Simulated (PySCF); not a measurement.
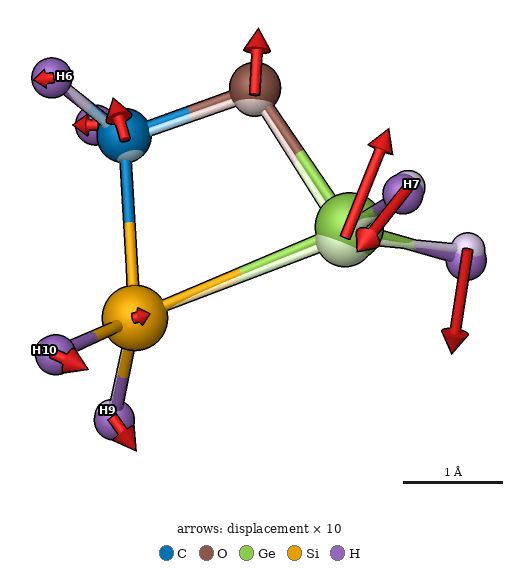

A relaxation of CH₆GeOSi. The starting structure is drawn faded, the final one solid; red arrows show the displacements, 10 times their true length. The two geometries are superimposed by the best rigid fit.

A ball-and-stick model, seen at a tilt.

The start comes from GFN2-xTB. Its atoms were then displaced at random by about 0.01 Å.

Method: PySCF, PBE0-D3(BJ)/def2-SVP geometry optimisation, gas phase. 

Q: What happened in the run?

A: Over 5 geometry steps the energy falls by 0.192 eV. The largest move after the best rigid fit is that of the Ge atom, 0.12 Å. Largest moves by element: Ge 0.12 Å, H 0.11 Å, O 0.07 Å, C 0.05 Å, Si 0.02 Å. Among the contacts that change: Ge–Si 2.315 → 2.377 Å, C–Si 1.885 → 1.931 Å, H–Si 1.467 → 1.495 Å, C–O 1.401 → 1.425 Å. Bond angles that change, for instance: H–Ge–H 101.2° → 109.2°, Si–Ge–H 129.3° → 122.3°, Si–Ge–H 128.1° → 121.7°. The run took 29 s on 1 thread of Arm Neoverse V1 (shared host).
